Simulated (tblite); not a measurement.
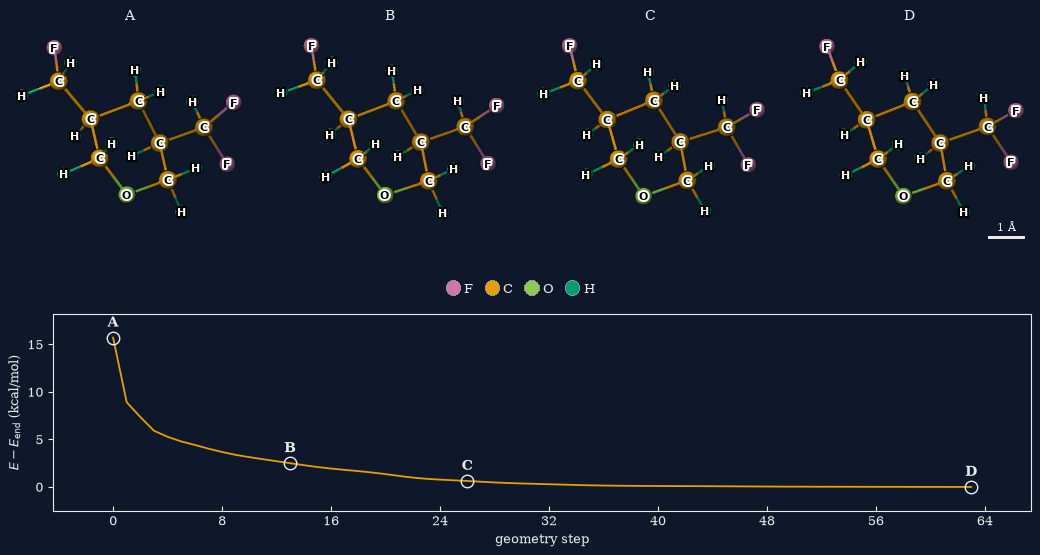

Frames of a relaxation of C₇H₁₁F₃O, marked on the history of the run. A ball-and-stick model, seen at a tilt.

Level of theory: GFN2-xTB geometry optimisation, gas phase in tblite 0.8.0. 

**Describe the path.**

Over 63 geometry steps the energy falls by 15.7 kcal/mol. The largest move after the best rigid fit is that of an H atom, 0.44 Å. Largest moves by element: H 0.44 Å, F 0.35 Å, C 0.28 Å, O 0.19 Å. Some distances before and after: C–H 1.139 → 1.092 Å, C–C 1.492 → 1.534 Å, C–F 1.392 → 1.355 Å, C–O 1.379 → 1.406 Å. Bond angles that change, for instance: C–C–H 106.1° → 112.9°, C–C–H 113.5° → 107.5°, C–C–H 105.1° → 111.0°. From step 0 to 13: an H atom moves most (0.19 Å), energy −13.2 kcal/mol. From step 13 to 26: an H atom moves most (0.21 Å), energy −1.87 kcal/mol. From step 26 to 63: an H atom moves most (0.19 Å), energy −0.63 kcal/mol.

```tsv
step	E − E(0), kcal/mol
0	0.00
1	-6.80
2	-8.35
3	-9.79
4	-10.44
5	-10.93
6	-11.29
7	-11.68
8	-12.03
9	-12.34
10	-12.58
13	-13.21
16	-13.78
18	-14.05
21	-14.55
24	-14.94
27	-15.16
30	-15.35
32	-15.43
35	-15.54
38	-15.60
41	-15.62
43	-15.63
46	-15.65
49	-15.68
52	-15.69
55	-15.70
57	-15.70
60	-15.71
63	-15.71
```

The GFN2-xTB geometry optimisation behind this (22 atoms in its input) took 0.65 s on 2 threads of Intel Xeon at 2.8 GHz, with a peak memory of 0.18 GiB. The host was shared, so the time is rough.
